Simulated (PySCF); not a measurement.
**C$_{4}$H$_{20}$Si$_{4}$Ti (Ti(CH2SiH3)4): density, localisation and related maps**

Input

```
{"job": {"kind": "uv", "xc": "wB97X-D", "basis": "def2-SVPD", "ip": false, "nstates": 15}, "charge": 0, "multiplicity": 1}
Ti     0.007654    -0.014749    -0.001979
C      0.025397    -0.040283     2.045746
Si    -1.650883    -0.099274     2.873924
H      0.635257    -0.923276     2.317620
H      0.576726     0.867857     2.356766
H     -2.398842     1.165675     2.586842
H     -2.463451    -1.239527     2.342378
H     -1.566201    -0.256902     4.360835
C      1.934906    -0.023387    -0.694395
Si     2.953826     1.501745    -0.324622
H      2.407839    -0.921763    -0.253031
H      1.849727    -0.182024    -1.786839
H      2.278894     2.726905    -0.857477
H      3.101626     1.668847     1.156260
H      4.327637     1.443074    -0.918225
C     -0.945329     1.675953    -0.656872
Si    -0.927046     1.948969    -2.507762
H     -1.986330     1.602033    -0.288029
H     -0.448801     2.512542    -0.128197
H      0.479465     1.986241    -3.019884
H     -1.631963     0.820175    -3.194474
H     -1.596832     3.224778    -2.917856
C     -0.986065    -1.665974    -0.695532
Si    -0.423531    -3.321009    -0.029180
H     -2.049377    -1.488119    -0.443448
H     -0.883721    -1.638089    -1.797664
H      1.018587    -3.545988    -0.366618
H     -0.553295    -3.357486     1.461532
H     -1.205393    -4.469121    -0.589278
```

Run with:

```sh
OMP_NUM_THREADS=2 python probes_run.py task.json out
```

Geometry: PBE0-D3(BJ)/def2-SVP.

Theory: wB97X-D/def2-SVPD, SCF density, gas phase (PySCF 2.14.0).

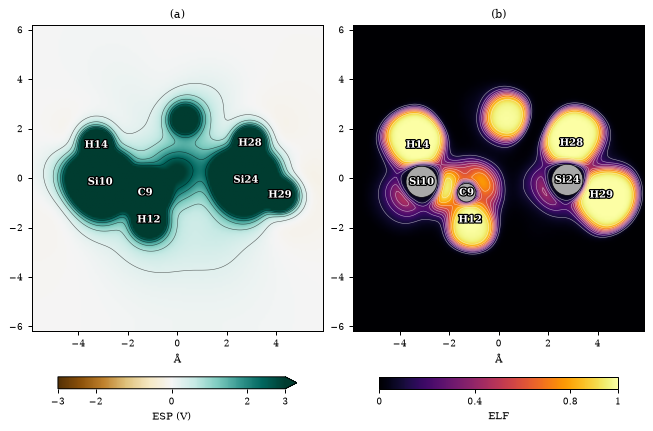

Figure 1. (a) electrostatic potential; (b) electron localisation function on the plane of atoms Si10, C9 and H12. Grey discs cover the atomic cores in the ELF map.

What does the map show?

Answer.
- Atoms in the plane: C, Si and H.
- C–Si (1.87 Å): the ELF peaks at about 0.95 between the atoms: localised, covalent bonding.
- C–H (1.11 Å): the ELF climbs to about 1 towards the hydrogen, as it does in any bond to H (an ordinary covalent bond to hydrogen).
- Si–H (1.50 Å): the ELF climbs to about 1 towards the hydrogen.
- The potential has no marked negative region in this plane.

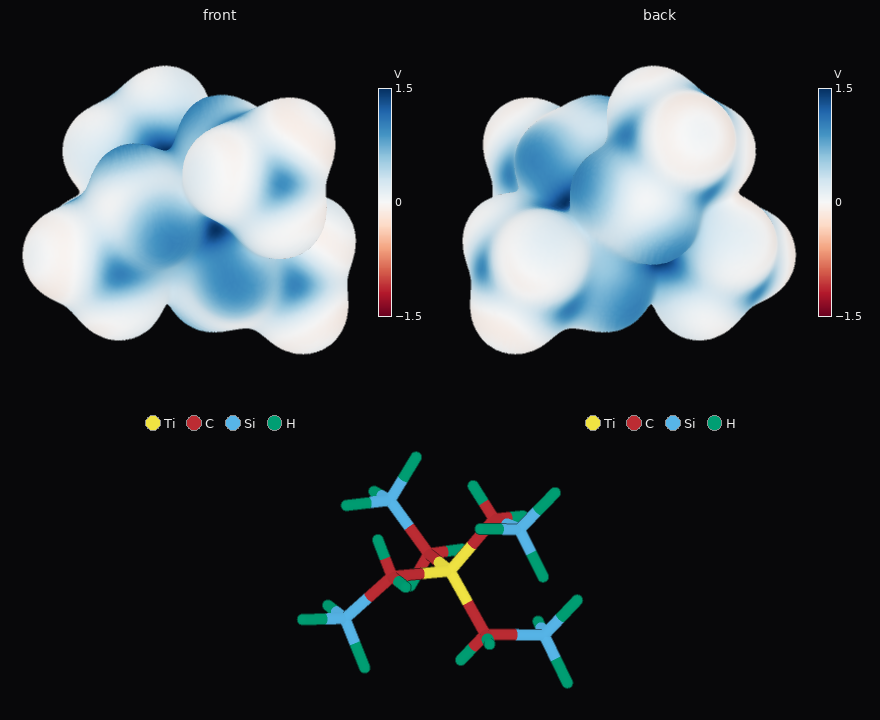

Figure 2. The electrostatic potential painted on the density surface at 0.002 e/bohr³, seen from the front and from behind; red is negative and blue positive. The bare structure is drawn below in the same view.

Describe the electrostatic potential map.

Answer. The most negative region (about −0.1 V) lies over the H atoms, the most positive (about +1.4 V) over Ti1 and Si17.

What dipole moment does the calculation give?

Answer. Its dipole moment is 0.05 D.

The TDDFT wB97X-D/def2-SVPD run behind this (29 atoms in its input) took 6.3 min of wall time on 2 threads of Intel Xeon Platinum 8259CL, with a peak memory of 3.3 GiB. The host was shared, so the time is rough.
